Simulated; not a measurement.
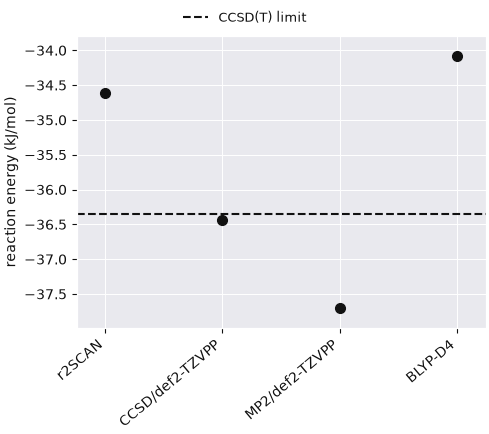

Electronic reaction energy of CH₇AlB₂ (B[CH](B)[AlH2]) + AlHSF₂ ([F][Al]([F])[SH]) → AlBH₂SF₂ (B[S][Al]([F])[F]) + CH₆AlB (B[CH2][AlH2]) (SMILES in brackets) at several levels (functionals in def2-TZVPP unless a basis is named), isolated molecules at PBE0-D4 triple-zeta geometries, minima by their frequencies, no zero-point or thermal terms. The line is frozen-core CCSD(T) at the basis limit (MP2 extrapolated from triple and quadruple zeta, plus CCSD(T) less MP2 in a smaller set). No dispersion term is added to r2SCAN. The distance of CCSD/def2-TZVPP and MP2/def2-TZVPP to the limit includes basis error.

> What do zero-point energy and temperature add?

Zero-point change 2.9 kJ/mol; at 298.15 K and 1 bar the CCSD(T) limit plus thermal terms gives an enthalpy of reaction of −32.4 and a free energy of −36.6 kJ/mol (harmonic PBE0-D4 modes, ideal gas).

> Give the values.

```tsv
level	kJ/mol	less CCSD(T) limit
r2SCAN	−34.6	1.7
CCSD/def2-TZVPP	−36.4	−0.1
MP2/def2-TZVPP	−37.7	−1.4
BLYP-D4	−34.1	2.3
CCSD(T) limit	−36.4	0.0
```

Caveats: one conformer of each flexible molecule.
